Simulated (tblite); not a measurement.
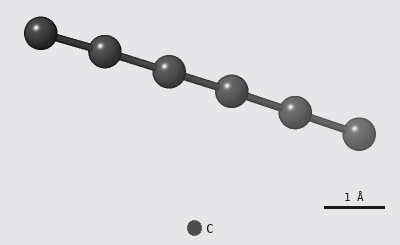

Starting structure of C6 (multiplicity 3). Style: ball-and-stick. Shown at a tilt.

All numbers below come from GFN2-xTB geometry optimisation, gas phase (tblite 0.8.0).

```xyz
6

C    -3.2147   -0.2540    0.2812
C    -1.9240   -0.1251    0.1650
C    -0.6329   -0.0341    0.0638
C     0.6403    0.0708   -0.0653
C     1.9198    0.1380   -0.1658
C     3.2147    0.2064   -0.2742
```

> Predict the outcome.

The energy falls by 0.94 kcal/mol in 15 geometry steps. The largest move after the best rigid fit is that of C1, 0.027 Å. Some distances before and after: C1–C2 1.302 → 1.280 Å, C3–C4 1.284 → 1.267 Å, C4–C5 1.285 → 1.297 Å. The run took 0.05 s on 1 thread of AMD EPYC 7B13, on a shared host.

History of the run:

| step | E − E(0), kcal/mol |
| --- | --- |
| 0 | 0.00 |
| 1 | 0.29 |
| 2 | -0.81 |
| 3 | -0.86 |
| 4 | -0.92 |
| 5 | -0.93 |
| 6 | -0.93 |
| 7 | -0.93 |
| 8 | -0.94 |
| 9 | -0.94 |
| 10 | -0.94 |
| 11 | -0.94 |
| 12 | -0.94 |
| 13 | -0.94 |
| 14 | -0.94 |
| 15 | -0.94 |

Final geometry:

```xyz
6

C    -3.1879   -0.2495    0.2791
C    -1.9188   -0.1213    0.1668
C    -0.6299   -0.0356    0.0551
C     0.6295    0.0533   -0.0554
C     1.9176    0.1505   -0.1683
C     3.1926    0.2047   -0.2725
```
